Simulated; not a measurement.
**MgTl (Pm-3m): Grüneisen parameters**

Aim: how the phonons of MgTl (Pm-3m) shift with volume, and the thermal expansion that follows.

Method: DFT PBEsol, scalar-relativistic, plane waves, PAW.

The database entry behind the starting cell differs from later determinations by our own check (0.1 to 0.3 % short, probably kX units), so it need not match the best structure at ambient conditions.

### Step 1. The structure

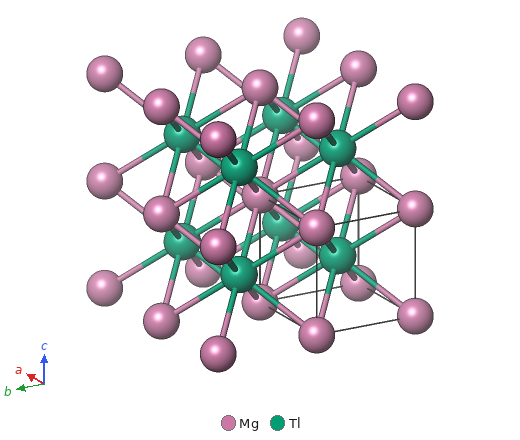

The starting structure, seen from a free direction (magnesium pink, thallium teal). 2×2×2 cells are drawn. Some periodic images of atoms are drawn too.

### Step 2. Response at finite wavevector

The cell comes from relaxations at this level that are not shown. Stability and thermal properties need the whole zone. Linear response on a 4×4×4 q mesh gives force constants as far as a supercell of that size would.

The input, input.yaml:

```yaml
crystal:
  lattice:
    - [3.6224807745, 0.0, 0.0]
    - [0.0, 3.6224807745, 0.0]
    - [0.0, 0.0, 3.6224807745]
  atoms:
    - { symbol: Mg, position: [0.0, 0.0, 0.0] }
    - { symbol: Tl, position: [0.5, 0.5, 0.5] }
kpoints:
  mp_grid: { grid: [12, 12, 12] }
hamiltonian:
  xc: pbesol
scf:
  occupations: { method: methfessel_paxton, width: 0.15 }
output:
  eigenvalues: true
phonons:
  method: dfpt
  qmesh: [4, 4, 4]
  temperatures: { t_max: 1000, t_step: 50 }
  qpath:
    path:
      - [[0.0, 0.0, 0.0], [0.0, 0.5, 0.0], [0.5, 0.5, 0.0], [0.0, 0.0, 0.0], [0.5, 0.5, 0.5], [0.0, 0.5, 0.0]]
      - [[0.5, 0.5, 0.5], [0.5, 0.5, 0.0]]
    npoints: 10
```

Started as:

```console
dft run input.yaml --threads 4 --pin off --max-ram 7168MiB --backend cpu --events-out ev --progress --plain --runs-dir out
```

Numbers of over 12 decimals in the logs are rounded to 6 here.

What it wrote:

```text
Engine: dft, aarch64-unknown-linux-gnu
Pseudopotentials: kind: paw
Pseudopotential: Mg, paw, valence charge 10, recommended cutoff 420 eV (normal), Mg.paw
Pseudopotential: Tl, paw, valence charge 13, recommended cutoff 420 eV (normal), Tl.paw
Functional definition: PBEsol
  exchange = pbesol_x
  correlation = pbesol_c
Crystal: 2 atoms, lattice volume = 47.536 Å³
Basis set: ecut = 420 eV, 925 PW (Γ), exchange–correlation on 50×50×50 points (8 copies of the dense FFT grid, shifted against one another)
Bands: 16, of which v1, the nominal top of the filled ones, is band 12 counted from 1 (11 counted from 0)
Symmetry: 48 space group operations
k-points: 84 of 1728
Non-local potential: Mg, projectors of the file, l = 0: 3, l = 1: 2, l = 2: 1
Non-local potential: Tl, projectors of the file, l = 0: 2, l = 1: 2, l = 2: 2, l = 3: 1
PAW form: soft (Blöchl's): semilocal exchange-correlation on the pseudo side does not see the compensation charge
PAW frozen core: Mg, regenerated for the run's functional, and the local potential with it (the file was generated under x = pbe(κ = 0.804, μ = 0.219515), c = pbe(β = 0.066725))
PAW frozen core: Tl, regenerated for the run's functional, and the local potential with it (the file was generated under x = pbe(κ = 0.804, μ = 0.219515), c = pbe(β = 0.066725))
PAW one-centre angular grid: Mg, 110 points (default); XC on 64 Gauss nodes
PAW one-centre angular grid: Tl, 590 points (default); XC on 64 Gauss nodes
Initial density: superposition of atomic densities (neutral atoms: chi_scale 0, normalization atom), corrected by the library's trained network
Initial wavefunctions: pseudopotential atomic-orbital guess
Functional: x = pbesol(κ = 0.804, μ = 0.123457), c = pbesol(β = 0.046)
SCF iter   1: F=—  HF=-13207.902030 eV  |F-HF|=—  |Δ(HF+E_count)|=         —  Δρ=3.33e-3  dr2=7.53e-3  ethr=1.77e-3  ⟨swp⟩=5.2  Hψ=6540  notcnv=0
preconditioner: auto → none  [insulator: Δε(μ)=0.101 eV  Ē_g=13.673 eV  σ=0.150 eV  W_gap=0.50  n_scr=6 (ndim 8)  ℏωp=20.9 eV  f_vac=0.000  D(μ)=0.53/eV (n_scr^D=0)  ε∞_Penn≈3.3]
SCF iter   2: F=—  HF=-13207.897813 eV  |F-HF|=—  |Δ(HF+E_count)|=   4.22e-3  S|Δr|=    0.00e0  Δρ=9.35e-4  dr2=4.56e-4  ethr=3.28e-5  ⟨swp⟩=2.3  Hψ=2933  notcnv=0  defer=1
SCF iter   3: F=—  HF=-13207.897645 eV  |F-HF|=—  |Δ(HF+E_count)|=   1.67e-4  S|Δr|=    0.00e0  Δρ=2.01e-4  dr2=3.04e-5  ethr=1.98e-6  ⟨swp⟩=2.5  Hψ=2219  notcnv=0  defer=1
SCF iter   4: F=—  HF=-13207.897635 eV  |F-HF|=—  |Δ(HF+E_count)|=   1.01e-5  S|Δr|=    0.00e0  Δρ=6.94e-5  dr2=1.41e-6  ethr=1.32e-7  ⟨swp⟩=2.0  Hψ=1924  notcnv=0  defer=1
SCF iter   5: F=—  HF=-13207.897636 eV  |F-HF|=—  |Δ(HF+E_count)|=   8.40e-7  S|Δr|=    0.00e0  Δρ=1.04e-5  dr2=8.01e-8  ethr=6.12e-9  ⟨swp⟩=2.0  Hψ=2256  notcnv=0  defer=1
SCF iter   6: F=—  HF=-13207.897636 eV  |F-HF|=—  |Δ(HF+E_count)|=   2.71e-8  S|Δr|=    0.00e0  Δρ=3.38e-6  dr2=4.79e-9  ethr=3.48e-10  ⟨swp⟩=2.1  Hψ=1584  notcnv=0  defer=1
SCF iter   7: F=-13207.897636 eV  HF=-13207.897636 eV  |F-HF|=3.64e-12  |Δ(HF+E_count)|=  1.47e-10  S|Δr|=    0.00e0  Δρ=1.78e-7  dr2=7.73e-12  ethr=1.00e-12  ⟨swp⟩=6.3  Hψ=6852  notcnv=0
SCF 1 converged in 7 iterations: F = -13207.897636 eV  dr2 = 7.73e-12
  greatest PAW one-centre occupation: 1.000 electrons in one spin orbital (limit 2), on the Mg atom at site 0 (counted from 0), in its partial waves of l = 0
phonons: the bands overlap, so this run is a metal and interpolates without the dipole-dipole term. If the crystal is really an insulator or semiconductor, its LO-TO splitting is missing
NSCF: frozen V_eff on 84 k-points
WARN: eigensolver did not converge in 5 slots of this pass, the one above among them; of largest residual over every band (k=53): 1 band(s) unlocked (lowest unlocked band 15, counted from 0; max residual 1.87e-4 eV among the unlocked bands, 1.87e-4 eV over every band); of lowest unlocked band (k=3): band 15
NSCF: frozen V_eff on 196 k-points
DFPT response loops at q = (0, 0, 0) (fractional): preconditioner auto → Kerker (q_TF=auto, 2.417 Å⁻¹) (partly filled bands, converged f_vac=0.000); β = 1.00, the filter's whole step (`scf.mixing.beta` (0.50) is not read by the response loops under this deck's `scf.mixing.preconditioner`; to damp them name `kerker` or `kerker_dos`, under which they read `scf.mixing.beta`, and type it under 1.00, their step now; both keys bind the ground state too); Broyden in place of MSR1
NSCF: frozen V_eff on 1176 k-points
DFPT response loops at q = (0, 0, 0.25) (fractional): mixed as the last ones told, above
NSCF: frozen V_eff on 686 k-points
DFPT response loops at q = (0, 0, -0.5) (fractional): mixed as the last ones told, above
NSCF: frozen V_eff on 2016 k-points
DFPT response loops at q = (0, 0.25, 0.25) (fractional): mixed as the last ones told, above
NSCF: frozen V_eff on 1176 k-points
DFPT response loops at q = (0, 0.25, -0.5) (fractional): mixed as the last ones told, above
NSCF: frozen V_eff on 686 k-points
DFPT response loops at q = (0, -0.5, -0.5) (fractional): mixed as the last ones told, above
NSCF: frozen V_eff on 1872 k-points
DFPT response loops at q = (0.25, 0.25, 0.25) (fractional): mixed as the last ones told, above
NSCF: frozen V_eff on 2016 k-points
DFPT response loops at q = (0.25, 0.25, -0.5) (fractional): mixed as the last ones told, above
NSCF: frozen V_eff on 1176 k-points
DFPT response loops at q = (0.25, -0.5, -0.5) (fractional): mixed as the last ones told, above
NSCF: frozen V_eff on 392 k-points
DFPT response loops at q = (-0.5, -0.5, -0.5) (fractional): mixed as the last ones told, above
SCF converged after 7 iterations
Stability not checked: this state was not tested for a lower state beside it, because cold or Methfessel-Paxton smearing, or corrected tetrahedra, fill the levels in a way that the test cannot read (fill_not_monotonic; see scf.lower_state_search)
Free energy (F): -13207.897636 eV
Harris-Foulkes:  -13207.897636 eV  (|F-HF|=3.64e-12)
Internal energy: -13207.899026 eV  (E = F + TS)
E sigma→0 (E₀):  -13207.897984 eV
Entropy (-TS):   0.001390 eV (0.695 meV/atom)
Fermi energy:    9.303212 eV
--- Per-component energies (eV) ---
  E_band       = -332.955160
  E_kinetic    = 409.825678
  E_local      = -2412.596279  (includes V_loc(G=0)·N_el)
  E_nonlocal   = 414.916453
  E_hartree    = 868.316386
  E_xc         = -257.669488
  E_vxc        = -179.820757  (∫ρ·V_xc dr)
  E_paw        = -10299.424748  (= ΣΔE_a)
  E_vpaw       = -301.913046  (= ΣTr[D̂ρ^β])
  E_aug_tail   = 0.000034  (compensation charges beyond the density's cutoff)
  E_ewald      = -1931.364189
  E_core_change = 0.097127  (= ΣΔE_core)
  E_smearing   = 0.001390  (= −TS)
  E_closure    = 0.000000  (closes the sum)
  Σ components = -13207.897636   (vs F -13207.897636, Δ=0.00e0)
--- Band table (eV; the first three rows and the last of 84) ---
  k-point 0: bands = [... 8 lower, -2.1008, -0.3467, 11.7507, 11.7507, 11.7507, 12.8376, 14.5992, 14.5992]
  k-point 1: bands = [... 8 lower, -2.0999, -0.2648, 10.5913, 11.8441, 11.8441, 13.3447, 14.6351, 15.4369]
  k-point 2: bands = [... 8 lower, -2.0972, -0.0175, 8.9689, 12.1184, 12.1184, 13.6910, 14.7404, 17.2686]
  k-point 83: bands = [... 8 lower, -1.8939, 5.6837, 9.0106, 9.0106, 9.0106, 11.4034, 11.4034, 11.4034]
--- Phonons (Γ-DFPT): 2 representative perturbations + reference (Σ response iterations 6) ---
  ASR residual: 3.187e-5 → 0.000e0 eV/Å²; symmetrization residual: 3.702e-6 eV/Å²
  ASR residual per site (eV/Å²): 2.32e-5 3.19e-5
  Γ frequencies (cm⁻¹): 0.00 0.00 0.00 148.94 148.94 148.94
--- Phonons (arbitrary-q DFPT): 10 irreducible q on the 4×4×4 mesh ---
  q = [0.0000, 0.0000, 0.0000] (star 1, of the zone-centre solve; hermiticity 4.18e-6, symmetrization 2.48e-11): -0.00 -0.00 0.00 148.94 148.94 148.94
  q = [0.0000, 0.0000, 0.2500] (star 6, 4 solved perturbations in 1848 linear systems a pass and spin channel, the states on 588 of 1728 k-point pairs; hermiticity 2.60e-6, symmetrization 1.52e-12): 27.23 27.23 51.62 140.15 140.15 155.89
  q = [0.0000, 0.0000, -0.5000] (star 3, 4 solved perturbations in 1078 linear systems a pass and spin channel, the states on 343 of 1728 k-point pairs; hermiticity 6.22e-14, symmetrization 1.81e-12): 45.68 45.68 72.74 129.28 129.28 171.74
  q = [0.0000, 0.2500, 0.2500] (star 12, 4 solved perturbations in 3108 linear systems a pass and spin channel, the states on 1008 of 1728 k-point pairs; hermiticity 4.24e-6, symmetrization 6.75e-13): 22.45 40.63 60.44 138.02 143.27 161.24
  q = [0.0000, 0.2500, -0.5000] (star 12, 6 solved perturbations on 588 of 1728 k-point pairs; hermiticity 3.49e-6, symmetrization 2.14e-13): 44.59 49.71 50.60 135.09 159.04 169.03
  q = [0.0000, -0.5000, -0.5000] (star 3, 4 solved perturbations in 1078 linear systems a pass and spin channel, the states on 343 of 1728 k-point pairs; hermiticity 2.37e-7, symmetrization 1.47e-12): 30.43 30.43 52.97 138.88 175.71 175.71
  q = [0.2500, 0.2500, 0.2500] (star 8, 2 solved perturbations on 936 of 1728 k-point pairs; hermiticity 2.12e-6, symmetrization 2.39e-12): 40.83 40.83 55.02 153.84 153.84 157.65
  q = [0.2500, 0.2500, -0.5000] (star 12, 4 solved perturbations in 3108 linear systems a pass and spin channel, the states on 1008 of 1728 k-point pairs; hermiticity 2.68e-6, symmetrization 3.88e-12): 40.07 48.83 60.00 139.65 162.05 165.73
  q = [0.2500, -0.5000, -0.5000] (star 6, 4 solved perturbations in 1848 linear systems a pass and spin channel, the states on 588 of 1728 k-point pairs; hermiticity 1.38e-6, symmetrization 1.40e-12): 47.99 47.99 61.56 144.38 166.60 166.60
  q = [-0.5000, -0.5000, -0.5000] (star 1, 2 solved perturbations on 196 of 1728 k-point pairs; hermiticity 1.99e-13, symmetrization 1.45e-11): 62.08 62.08 62.08 147.51 147.51 147.51
  sum rule: each row above includes the acoustic sum rule's correction from the zone centre's row sums; it moved no ω² by more than (0.51 cm⁻¹)²
  mesh force constants: q→R imaginary residual 3.51e-18; ASR residual 3.187e-5 → 0.000e0 eV/Å²; symmetrization residual 8.882e-16 eV/Å²
  interpolated dispersion: 62 rows × 6 modes
  density of states and harmonic sums: on the 20×20×20 q-mesh, interpolated from the force constants of a 4×4×4 supercell (no non-analytic term)
  largest difference from the sums on the solved wave vectors: F 1.59e-2 eV, S 1.99e-5 and C_V 4.01e-6 eV/K
  zero-point energy: 0.036880 eV/cell   skipped modes (ω ≤ 0): 3   left out of the sums: 6.25e-5 of the cell's modes: C_V's classical limit lies that fraction below 3 k_B per atom; for a crystal, a wire or a layer, F and S can be off by more, and a phonons.interpolated_qmesh denser along its periods is the remedy for the sampling
```

Run time: 12 min. Hardware: 4 threads of Arm Neoverse N1, shared host; peak memory 1.9 GiB; 35 min of CPU time.

This step gave:

```
volume per atom                                            : 23.77 Å³
gap on the k-mesh                                          : 0 eV
sum-rule residual before enforcement                       : 3.19e-5 eV/Å²
lowest frequency on the path                               : 0 cm⁻¹
point group                                                : m-3m
highest frequency on the path or at a solved wavevector    : 175.7 cm⁻¹
mean frequency                                             : 99.2 cm⁻¹
Debye temperature (second moment)                          : 211 K
logarithmic mean frequency                                 : 81.5 cm⁻¹
highest optical mode at the zone centre (no LO-TO term)    : 148.9 cm⁻¹
lowest optical zone-centre mode                            : 148.9 cm⁻¹
lowest mode on the q mesh (acoustic modes at Γ apart)      : 22.45 cm⁻¹
zero-point energy per atom                                 : 18.44 meV
heat capacity at 300 K                                     : 24.34 J/(mol atoms K)
vibrational entropy at 300 K                               : 48.68 J/(mol atoms K)
edges of the widest gap between branches, on path and mesh : 72.7, 129.3 cm⁻¹
```

Frequencies (cm⁻¹) solved at each irreducible wavevector; negative means imaginary. Frequencies by wavevector, by row:

| q in reciprocal lattice units | star | mode 1 | mode 2 | mode 3 | mode 4 | mode 5 | mode 6 |
| --- | --- | --- | --- | --- | --- | --- | --- |
| 0 0 0 | 1 | 0 | 0 | 0 | 148.9 | 148.9 | 148.9 |
| 0 0 0.25 | 6 | 27.2 | 27.2 | 51.6 | 140.2 | 140.2 | 155.9 |
| 0 0 -0.5 | 3 | 45.7 | 45.7 | 72.7 | 129.3 | 129.3 | 171.7 |
| 0 0.25 0.25 | 12 | 22.4 | 40.6 | 60.4 | 138 | 143.3 | 161.2 |
| 0 0.25 -0.5 | 12 | 44.6 | 49.7 | 50.6 | 135.1 | 159 | 169 |
| 0 -0.5 -0.5 | 3 | 30.4 | 30.4 | 53 | 138.9 | 175.7 | 175.7 |
| 0.25 0.25 0.25 | 8 | 40.8 | 40.8 | 55 | 153.8 | 153.8 | 157.7 |
| 0.25 0.25 -0.5 | 12 | 40.1 | 48.8 | 60 | 139.7 | 162.1 | 165.7 |
| 0.25 -0.5 -0.5 | 6 | 48 | 48 | 61.6 | 144.4 | 166.6 | 166.6 |
| -0.5 -0.5 -0.5 | 1 | 62.1 | 62.1 | 62.1 | 147.5 | 147.5 | 147.5 |

Symmetry leaves 10 wavevectors to solve. The lowest mode among them, the acoustic zeros apart, lies at q = (0, 0.25, 0.25) and is real, 22.4 cm⁻¹.

### Step 3. Relaxing at another volume, volume ratio 0.97

The volume is scaled by 0.97 and held; symmetry leaves nothing to relax, so this is a single point. The modes can then be followed against volume.

input.yaml, the sections that differ from step 2:

```yaml
crystal:
  lattice:
    - [3.5858875577, 0.0, 0.0]
    - [0.0, 3.5858875577, 0.0]
    - [0.0, 0.0, 3.5858875577]
  atoms:
    - { symbol: Mg, position: [0.0, 0.0, 0.0] }
    - { symbol: Tl, position: [0.5, 0.5, 0.5] }
output:
  forces: true
  stress: true
  eigenvalues: true
# kpoints, hamiltonian, scf: as in step 2
# phonons: removed
```

What it wrote:

```text
[...]
Crystal: 2 atoms, lattice volume = 46.109 Å³
Basis set: ecut = 420 eV, 895 PW (Γ), exchange–correlation on 48×48×48 points (8 copies of the dense FFT grid, shifted against one another)
Bands: 16, of which v1, the nominal top of the filled ones, is band 12 counted from 1 (11 counted from 0)
Symmetry: 48 space group operations
[...]
k-points: 84 of 1728
[...]
--- Band table (eV; the first three rows and the last of 84) ---
  k-point 0: bands = [... 8 lower, -1.7445, -0.1486, 12.1801, 12.1801, 12.1801, 13.4949, 15.0490, 15.0490]
  k-point 1: bands = [... 8 lower, -1.7435, -0.0644, 11.0296, 12.2761, 12.2761, 13.9613, 15.0830, 15.9194]
  k-point 2: bands = [... 8 lower, -1.7406, 0.1906, 9.3737, 12.5578, 12.5578, 14.2891, 15.1826, 17.8067]
  k-point 83: bands = [... 8 lower, -1.5220, 6.1579, 9.3493, 9.3493, 9.3493, 11.8416, 11.8416, 11.8416]
[key lines of the parts left out:]
SCF converged after 6 iterations
Free energy (F): -13207.891954 eV
Fermi energy:    9.711520 eV
P = ⅓ Tr σ = 1.3047 GPa (13.047 kbar)
```

It took 2.4 s on 4 threads; peak memory 0.34 GiB.

Numbers from this step:

```yaml
pressure: 1.305 GPa
volume_per_atom: 23.05 Å³
```

The run ends at a pressure of 1.30 GPa.

### Step 4. Phonons at the other volume, volume ratio 0.97

The phonons are repeated at this volume on the same k and q meshes.

input.yaml, the sections that differ from step 3:

```yaml
output:
  eigenvalues: true
phonons:
  method: dfpt
  qmesh: [4, 4, 4]
  temperatures: { t_max: 1000, t_step: 50 }
  qpath:
    path:
      - [[0.0, 0.0, 0.0], [0.0, 0.5, 0.0], [0.5, 0.5, 0.0], [0.0, 0.0, 0.0], [0.5, 0.5, 0.5], [0.0, 0.5, 0.0]]
      - [[0.5, 0.5, 0.5], [0.5, 0.5, 0.0]]
    npoints: 10
# crystal, kpoints, hamiltonian, scf: as in step 3
```

What it wrote:

```text
[...]
Crystal: 2 atoms, lattice volume = 46.109 Å³
Basis set: ecut = 420 eV, 895 PW (Γ), exchange–correlation on 48×48×48 points (8 copies of the dense FFT grid, shifted against one another)
Bands: 16, of which v1, the nominal top of the filled ones, is band 12 counted from 1 (11 counted from 0)
Symmetry: 48 space group operations
k-points: 84 of 1728
[...]
SCF iter   1: F=—  HF=-13207.896542 eV  |F-HF|=—  |Δ(HF+E_count)|=         —  Δρ=3.36e-3  dr2=7.72e-3  ethr=1.77e-3  ⟨swp⟩=5.2  Hψ=6536  notcnv=0
[...]
SCF iter   8: F=-13207.891954 eV  HF=-13207.891954 eV  |F-HF|=0.00e0  |Δ(HF+E_count)|=  1.69e-10  S|Δr|=    0.00e0  Δρ=3.71e-8  dr2=2.86e-13  ethr=1.00e-12  ⟨swp⟩=6.4  Hψ=5677  notcnv=0
SCF 1 converged in 8 iterations: F = -13207.891954 eV  dr2 = 2.86e-13
[...]
NSCF: frozen V_eff on 84 k-points
[...]
SCF converged after 8 iterations
[...]
Free energy (F): -13207.891954 eV
[...]
Internal energy: -13207.893367 eV  (E = F + TS)
E sigma→0 (E₀):  -13207.892308 eV
Entropy (-TS):   0.001413 eV (0.706 meV/atom)
Fermi energy:    9.711520 eV
[...]
--- Band table (eV; the first three rows and the last of 84) ---
  k-point 0: bands = [... 8 lower, -1.7445, -0.1486, 12.1801, 12.1801, 12.1801, 13.4949, 15.0490, 15.0490]
  k-point 1: bands = [... 8 lower, -1.7435, -0.0644, 11.0295, 12.2761, 12.2761, 13.9613, 15.0830, 15.9194]
  k-point 2: bands = [... 8 lower, -1.7406, 0.1906, 9.3737, 12.5578, 12.5578, 14.2891, 15.1826, 17.8067]
  k-point 83: bands = [... 8 lower, -1.5220, 6.1579, 9.3493, 9.3493, 9.3493, 11.8416, 11.8416, 11.8416]
[...]
ASR residual: 1.732e-5 → 0.000e0 eV/Å²; symmetrization residual: 2.421e-6 eV/Å²
  ASR residual per site (eV/Å²): 1.67e-5 1.73e-5
  Γ frequencies (cm⁻¹): 0.00 0.00 0.00 157.79 157.79 157.79
--- Phonons (arbitrary-q DFPT): 10 irreducible q on the 4×4×4 mesh ---
[...]
interpolated dispersion: 62 rows × 6 modes
[...]
```

It took 7.3 min on 4 threads; peak memory 1.9 GiB.

This step gave:

* sum-rule residual before enforcement: 1.73e-5 eV/Å²
* highest frequency on the path or at a solved wavevector: 187.4 cm⁻¹
* mean frequency: 105.4 cm⁻¹
* Debye temperature (second moment): 224 K
* logarithmic mean frequency: 86.3 cm⁻¹
* highest optical mode at the zone centre (no LO-TO term): 157.8 cm⁻¹
* lowest optical zone-centre mode: 157.8 cm⁻¹
* lowest mode on the q mesh (acoustic modes at Γ apart): 23.22 cm⁻¹
* zero-point energy per atom: 19.59 meV
* heat capacity at 300 K: 24.27 J/(mol atoms K)
* vibrational entropy at 300 K: 47.29 J/(mol atoms K)
* edges of the widest gap between branches, on path and mesh: 77.7, 138.4 cm⁻¹

Frequencies (cm⁻¹) solved at each irreducible wavevector; negative means imaginary. Frequencies by wavevector, by row:

| q in reciprocal lattice units | star | mode 1 | mode 2 | mode 3 | mode 4 | mode 5 | mode 6 |
| --- | --- | --- | --- | --- | --- | --- | --- |
| 0 0 0 | 1 | 0 | 0 | 0 | 157.8 | 157.8 | 157.8 |
| 0 0 0.25 | 6 | 29.1 | 29.1 | 54.2 | 148.8 | 148.8 | 165.5 |
| 0 0 -0.5 | 3 | 49.1 | 49.1 | 77.7 | 138.4 | 138.4 | 185.4 |
| 0 0.25 0.25 | 12 | 23.2 | 42.5 | 63.6 | 146.4 | 153.4 | 171.3 |
| 0 0.25 -0.5 | 12 | 46.8 | 52.6 | 53.2 | 143.5 | 169 | 180.7 |
| 0 -0.5 -0.5 | 3 | 33.2 | 33.2 | 55.5 | 147.2 | 187.4 | 187.4 |
| 0.25 0.25 0.25 | 8 | 43.5 | 43.5 | 58 | 163.5 | 163.5 | 168 |
| 0.25 0.25 -0.5 | 12 | 42.2 | 51.3 | 63.1 | 149 | 172.1 | 177.2 |
| 0.25 -0.5 -0.5 | 6 | 50.4 | 50.4 | 64.6 | 153.5 | 176.8 | 176.8 |
| -0.5 -0.5 -0.5 | 1 | 66.6 | 66.6 | 66.6 | 158.8 | 158.8 | 158.8 |

The highest optical mode at the zone centre (no LO-TO term) is 157.8 cm⁻¹, +8.8 cm⁻¹ against the base run.

[end of part 1 of 2]

[Logs are printed without paths, hosts, clocks, repeated set-up lines and the standing remarks that a program may print on its own settings, such as how far it seeks lower states.]

[Hosts, paths, dates, database ids (printed as entryN), source tags and the programs' standing remarks are cut or masked in the printed files.]
